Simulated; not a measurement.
Am⁷⁺ (Z = 95, 88 electrons); electrons: [Xe] 4f14 5d10 5f3 6s2 6p5 (open shells shared over both j by 2j + 1). The calculation used the in-house radial solver at this level: Dirac Kohn-Sham, PBE, spin-unpolarised, spherical densities, finite nucleus.

```
Z 95
configuration [Hg] 5f3 6p5
relativity Dirac
functional pbe,pbe
spin unpolarised
j_filling average
nucleus finite rms 5.9048 fm
c 137.035999084
```

Wanted: the large and small radial components of the 6p1/2 spinor.

The spinor has κ = 1: the large component has l = 1 and 4 radial nodes (r = 0.0495, 0.147, 0.340 and 0.758 bohr), the small one has l = 0. The small component carries 0.034 % of the norm; ⟨r⟩ = 1.40 bohr and the eigenvalue is −116.5 eV.

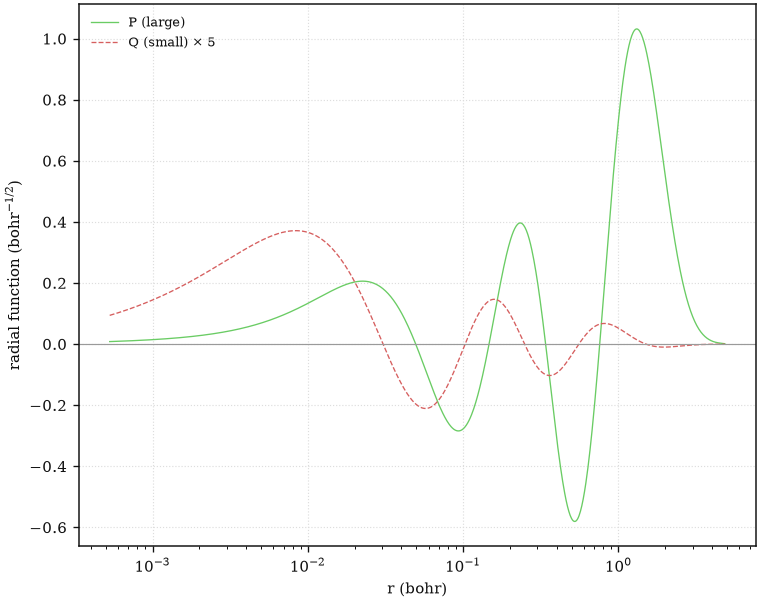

The run behind this needed 0.17 s on one thread (processor not recorded).
